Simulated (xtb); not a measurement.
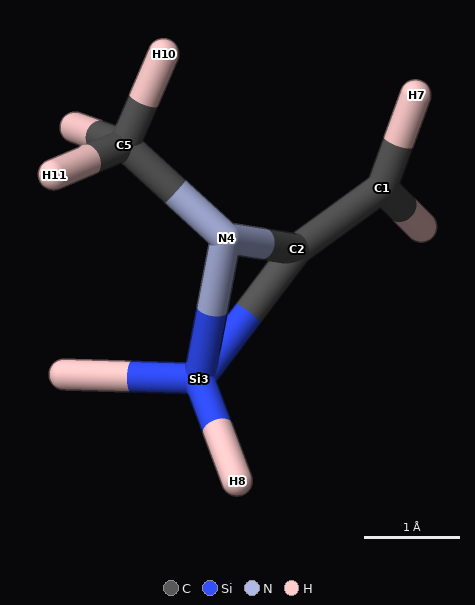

Fig. 1: The input geometry (stick view, seen at a tilt; atoms are numbered from 1 in the order of the input). Bond lengths as drawn: C–C 1.31 Å, C–H 1.08 to 1.10 Å, C–N 1.34 to 1.45 Å, C–Si 1.73 Å, H–Si 1.48 Å and N–Si 1.72 Å.

## C3H7NSi: geometry relaxation (part 1 of 5)

- system: C3H7NSi
- method: GFN-FF, ALPB solvent hexane (xtb 6.7.1)

The geometry comes from this level: RDKit embedding + MMFF94.

### Input file
```python
import subprocess
from rdkit import Chem
from rdkit.Chem import AllChem

mol = Chem.AddHs(Chem.MolFromSmiles("C=C1[SiH2]N1C"))
AllChem.EmbedMolecule(mol, randomSeed=136)
AllChem.MMFFOptimizeMolecule(mol)
Chem.MolToXYZFile(mol, "conf.xyz")
run = subprocess.run(["xtb", "conf.xyz", "--gfnff", "--input", "xcontrol", "--ohess", "--alpb", "hexane", "--parallel", "1"], capture_output=True, text=True)
print(run.stdout)
```

### File xcontrol
```
$hess
   step=0.002
$end
```

### File conf.xyz
```
12

C     -1.107248    1.679569    0.408256
C     -0.753736    0.420212    0.284180
Si    -0.611678   -1.185626    0.903631
N     -0.164023   -0.418338   -0.574809
C      1.241140   -0.294429   -0.912094
H     -1.583984    2.052643    1.307358
H     -0.936690    2.378621   -0.403661
H     -1.600207   -2.225844    0.533752
H      0.657029   -1.628727    1.533226
H      1.354071    0.414704   -1.740193
H      1.638138   -1.256841   -1.255618
H      1.867187    0.064055   -0.084028
```

Launched with:
```bash
python run_xtb.py
```

### The program's output
```
* xtb version 6.7.1
   ID    Z sym.   atoms
    1    6 C      1, 2, 5
    2   14 Si     3
    3    7 N      4
    4    1 H      6-12

           -------------------------------------------------
          |                Calculation Setup                |
           -------------------------------------------------

          program call               : xtb conf.xyz --gfnff --input xcontrol --ohess --alpb hexane --parallel 1
          coordinate file            : conf.xyz
          omp threads                :                     1

          ==================== Thresholds ====================
          CN  :   150.00000
          rep :   500.00000
          disp:  2500.00000
          HB1 :   250.00000
          HB2 :   450.00000

          Pauling EN used:
          Z : 1  EN :  2.20
          Z : 6  EN :  2.55
          Z : 7  EN :  3.04
          Z :14  EN :  1.90
          electric field strengths (au): 0.000

           -------------------------------------------------
          |           Force Field Initialization            |
           -------------------------------------------------

          distances ...
          ----------------------------------------
          generating topology and atomic info file ...
          pair mat ...
          computing topology distances matrix with Floyd-Warshall algo ...
          making topology EEQ charges ...
          #fragments for EEQ constrain: 1
          ----------------------------------------
          generating topology and atomic info file ...
          pair mat ...
          computing topology distances matrix with Floyd-Warshall algo ...
          making topology EEQ charges ...
          #fragments for EEQ constrain: 1
          rings ...
          # BATM   70
          # H in HB   4

  atom   neighbors  erfCN metchar sp-hybrid imet pi  qest     coordinates
    1  C       3    2.79   0.00         2    0    1  -0.058   -2.092395    3.173925    0.771492
    2  C       3    2.80   0.00         2    0    1  -0.001   -1.424355    0.794086    0.537022
    3  Si      4    3.50   0.06         3    0    0   0.103   -1.155904   -2.240508    1.707615
    4  N       3    2.79   0.00         3    0    1  -0.175   -0.309959   -0.790544   -1.086232
    5  C       4    3.52   0.00         3    0    0  -0.018    2.345415   -0.556390   -1.723608
    6  H       1    0.97   0.00         0    0    0   0.035   -2.993296    3.878933    2.470549
    7  H       1    0.97   0.00         0    0    0   0.035   -1.770088    4.494942   -0.762809
    8  H       1    0.95   0.01         0    0    0  -0.003   -3.023953   -4.206236    1.008645
    9  H       1    0.95   0.01         0    0    0  -0.003    1.241605   -3.077848    2.897377
   10  H       1    0.97   0.00         0    0    0   0.029    2.558823    0.783677   -3.288488
   11  H       1    0.97   0.00         0    0    0   0.029    3.095632   -2.375085   -2.372774
   12  H       1    0.97   0.01         0    0    0   0.029    3.528472    0.121046   -0.158790

          #atoms :   12
          #bonds :   12
          #angl  :   21
          #tors  :   26
          #nmol  :   1
          #optfrag :   1
           -------------------------------------------------
          |                   G F N - F F                   |
          |          A general generic force-field          |
          |                  Version 1.0.3                  |
           -------------------------------------------------
      * Solvation model:               ALPB
        Solvent                        hexane
        Parameter file                 internal GFN-FF/ALPB
        Dielectric constant                1.8800E+00
        Reference state                gsolv [1 M gas/solution]
        Free energy shift                  4.1595E-03 Eh       2.6101E+00 kcal/mol
        Temperature                        2.9815E+02 K
        Density                            6.6000E-01 kg/L
        Solvent mass                       8.6180E+01 g/mol
        Interaction kernel             P16
        Born radius scaling (c1)           1.4775E+00
        Born radii integrator          GBOBC
        Born offset                        0.0000E+00 a0       0.0000E+00 AA
        H-bond correction              false
        Ion screening                  false
        Surface tension                    1.0000E-05 Eh       1.5569E+01 dyn/cm
        Grid points                               230 per atom
          Number of HB bonds (bound hydrogen)     108
          Number of HB bonds (unbound hydrogen)   36
          Number of XB bonds                      0

 E+G (total)                   0 d,  0 h,  0 min,  0.000 sec
 distance/D3 list               ...        0 min,  0.000 sec (  0.425%)
 non bonded repulsion           ...        0 min,  0.000 sec (  5.989%)
 dCN                            ...        0 min,  0.000 sec (  1.778%)
 EEQ energy and q               ...        0 min,  0.000 sec (  4.294%)
 D3                             ...        0 min,  0.000 sec (  6.241%)
 EEQ gradient                   ...        0 min,  0.000 sec (  5.464%)
 bonds                          ...        0 min,  0.000 sec (  4.015%)
 bend and torsion               ...        0 min,  0.000 sec (  6.162%)
 bonded ATM                     ...        0 min,  0.000 sec (  3.803%)
 HB/XB (incl list setup)        ...        0 min,  0.000 sec ( 10.375%)
 GBSA                           ...        0 min,  0.000 sec ( 53.131%)

         :::::::::::::::::::::::::::::::::::::::::::::::::::::
         ::                     SUMMARY                     ::
         :::::::::::::::::::::::::::::::::::::::::::::::::::::
         :: total energy              -1.880578411000 Eh    ::
         :: total w/o Gsolv           -1.877200978416 Eh    ::
         :: total w/o Gsasa/hb        -1.877505421734 Eh    ::
         :: gradient norm              0.136488075459 Eh/a0 ::
         ::.................................................::
         :: bond energy               -2.014938834481 Eh    ::
         :: angle energy               0.054760333107 Eh    ::
         :: torsion energy             0.011450986218 Eh    ::
         :: repulsion energy           0.090043287952 Eh    ::
         :: electrostat energy        -0.012443073418 Eh    ::
         :: dispersion energy         -0.005985150452 Eh    ::
         :: HB energy                 -0.000000000004 Eh    ::
         :: XB energy                  0.000000000000 Eh    ::
         :: bonded atm energy         -0.000088527340 Eh    ::
         :: external energy            0.000000000000 Eh    ::
         :: -> Gsolv                  -0.003377432584 Eh    ::
         ::    -> Gborn               -0.000304443318 Eh    ::
         ::    -> Gsasa               -0.007232477970 Eh    ::
         ::    -> Ghb                  0.000000000000 Eh    ::
         ::    -> Gshift               0.004159488704 Eh    ::
         :: add. restraining           0.000000000000 Eh    ::
         :: total charge               0.000000000000 e     ::
         :::::::::::::::::::::::::::::::::::::::::::::::::::::

      -----------------------------------------------------------
     |                   =====================                   |
     |                        A N C O P T                        |
     |                   =====================                   |
     |               Approximate Normal Coordinate               |
     |                Rational Function Optimizer                |
      -----------------------------------------------------------
      -----------------------------------------------------------
     |                   =====================                   |
     |                        A N C O P T                        |
     |                   =====================                   |
     |               Approximate Normal Coordinate               |
     |                Rational Function Optimizer                |
      -----------------------------------------------------------

          ...................................................
          :                      SETUP                      :
          :.................................................:
          :   optimization level            normal          :
          :   max. optcycles                   200          :
          :   ANC micro-cycles                  20          :
          :   degrees of freedom                30          :
          :.................................................:
          :   RF solver                   davidson          :
          :   write xtbopt.log                true          :
          :   linear?                        false          :
          :   energy convergence         0.5000000E-05 Eh   :
          :   grad. convergence          0.1000000E-02 Eh/α :
          :   maxmium RF displ.          1.0000000          :
          :   Hlow (freq-cutoff)         0.1000000E-01      :
          :   Hmax (freq-cutoff)         5.0000000          :
          :   S6 in model hess.         20.0000000          :
          ...................................................

generating ANC from exact Hessian ...
Using GFN-FF Lindh-Hessian
 Shifting diagonal of input Hessian by    1.4664577473708466E-003
 Lowest  eigenvalues of input Hessian
    0.000000    0.000000    0.000000    0.000000    0.000000    0.000000
    0.010000    0.013584    0.025066    0.044236    0.066040    0.068824
    0.092312    0.115134    0.136834    0.150859    0.177922    0.214410
 Highest eigenvalues
    1.573841    2.007698    2.455765    2.864067    3.463858   16.554300

........................................................................
.............................. CYCLE    1 ..............................
........................................................................
 * total energy  :    -1.8805784 Eh     change        0.0000000E+00 Eh
   gradient norm :     0.1364881 Eh/α   predicted     0.0000000E+00 (   0.00%)
   displ. norm   :     0.1484024 α      lambda       -0.1174958E-01
   maximum displ.:     0.0655680 α      in ANC's #3, #10, #6, ...

........................................................................
.............................. CYCLE    2 ..............................
........................................................................
 * total energy  :    -1.8895817 Eh     change       -0.9003299E-02 Eh
   gradient norm :     0.0759737 Eh/α   predicted    -0.6004174E-02 ( -33.31%)
   displ. norm   :     0.1685681 α      lambda       -0.7957047E-02
   maximum displ.:     0.0696796 α      in ANC's #6, #10, #24, ...

........................................................................
.............................. CYCLE    3 ..............................
........................................................................
 * total energy  :    -1.8941882 Eh     change       -0.4606485E-02 Eh
   gradient norm :     0.0215692 Eh/α   predicted    -0.4091575E-02 ( -11.18%)
   displ. norm   :     0.0741051 α      lambda       -0.7738168E-03
   maximum displ.:     0.0425148 α      in ANC's #6, #7, #2, ...

........................................................................
.............................. CYCLE    4 ..............................
........................................................................
 * total energy  :    -1.8947972 Eh     change       -0.6090121E-03 Eh
   gradient norm :     0.0187335 Eh/α   predicted    -0.3890345E-03 ( -36.12%)
   displ. norm   :     0.1724384 α      lambda       -0.1311709E-02
   maximum displ.:     0.1003500 α      in ANC's #6, #7, #17, ...

........................................................................
.............................. CYCLE    5 ..............................
........................................................................
 * total energy  :    -1.8957825 Eh     change       -0.9852550E-03 Eh
   gradient norm :     0.0232358 Eh/α   predicted    -0.6753524E-03 ( -31.45%)
   displ. norm   :     0.2575716 α      lambda       -0.1578453E-02
   maximum displ.:     0.1470031 α      in ANC's #6, #7, #17, ...

........................................................................
.............................. CYCLE    6 ..............................
........................................................................
 * total energy  :    -1.8970049 Eh     change       -0.1222391E-02 Eh
   gradient norm :     0.0284664 Eh/α   predicted    -0.8415792E-03 ( -31.15%)
   displ. norm   :     0.3530588 α      lambda       -0.2138634E-02
   maximum displ.:     0.2029176 α      in ANC's #7, #6, #17, ...

........................................................................
.............................. CYCLE    7 ..............................
........................................................................
 * total energy  :    -1.8985751 Eh     change       -0.1570204E-02 Eh
   gradient norm :     0.0295670 Eh/α   predicted    -0.1202611E-02 ( -23.41%)
   displ. norm   :     0.2929676 α      lambda       -0.2171291E-02
   maximum displ.:     0.1605784 α      in ANC's #7, #12, #6, ...

........................................................................
.............................. CYCLE    8 ..............................
........................................................................
 * total energy  :    -1.9001705 Eh     change       -0.1595447E-02 Eh
   gradient norm :     0.0260521 Eh/α   predicted    -0.1178823E-02 ( -26.11%)
   displ. norm   :     0.2089537 α      lambda       -0.2180899E-02
   maximum displ.:     0.1337788 α      in ANC's #12, #7, #3, ...

........................................................................
.............................. CYCLE    9 ..............................
........................................................................
 * total energy  :    -1.9015348 Eh     change       -0.1364346E-02 Eh
   gradient norm :     0.0211163 Eh/α   predicted    -0.1138065E-02 ( -16.59%)
   displ. norm   :     0.1109650 α      lambda       -0.6069394E-03
   maximum displ.:     0.0565971 α      in ANC's #12, #3, #7, ...

........................................................................
.............................. CYCLE   10 ..............................
........................................................................
 * total energy  :    -1.9019677 Eh     change       -0.4328587E-03 Eh
   gradient norm :     0.0155159 Eh/α   predicted    -0.3072085E-03 ( -29.03%)
   displ. norm   :     0.0865647 α      lambda       -0.4152987E-03
   maximum displ.:     0.0564612 α      in ANC's #3, #6, #8, ...

........................................................................
.............................. CYCLE   11 ..............................
........................................................................
 * total energy  :    -1.9022335 Eh     change       -0.2657733E-03 Eh
   gradient norm :     0.0106814 Eh/α   predicted    -0.2092070E-03 ( -21.28%)
   displ. norm   :     0.0665043 α      lambda       -0.1673537E-03
   maximum displ.:     0.0514520 α      in ANC's #3, #4, #8, ...
```

The xtb run behind this (12 atoms in its input) took 0.24 s (wall time) on one thread of Intel Xeon Platinum 8488C (Sapphire Rapids). The host was shared with other jobs.
